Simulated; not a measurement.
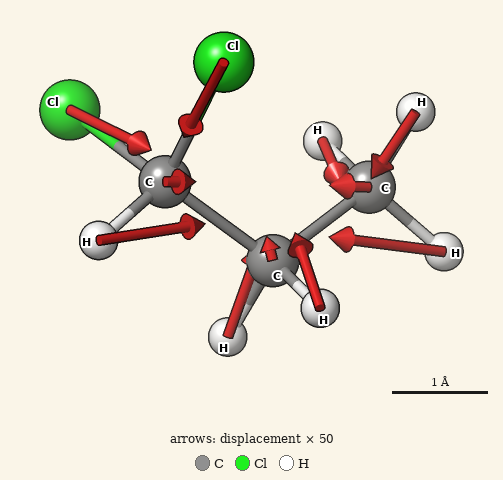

A relaxation of C$_{3}$H$_{6}$Cl$_{2}$. The starting structure is drawn; red arrows show the displacements, 50 times their true length. The two geometries are superimposed by the best rigid fit.

Style: ball-and-stick. Shown at a tilt.

The start comes from PBE-D4/def2-SVP.

These are results of RKS PBE0-D4/def2-TZVP, not measurements. Set-up: force threshold 0.005 eV/Å; at most 150 steps.

> What did the optimiser do to the structure, and how much energy did it gain?

After 4 geometry steps the energy has fallen by 1.13 kcal/mol. Largest force component: 0.41 eV/Å at the start, 0.0048 eV/Å at the end. The atom that moves furthest after the best rigid fit is an H atom (0.029 Å). By element the largest moves are H 0.029 Å, Cl 0.027 Å, C 0.010 Å. Among the contacts that change: C–Cl 1.805 → 1.779 Å, C–H 1.105 → 1.087 Å, C–C 1.526 → 1.516 Å.

A run of the PBE0-D4/def2-TZVP relaxation behind this (11 atoms in its input) took 20 s of wall time on 4 threads of Arm Neoverse V1. The command was `dft run in.yaml --threads 4 --pin off --events-out ev --progress --plain --max-ram 10444MiB`. The host was shared, and the program was a development build.
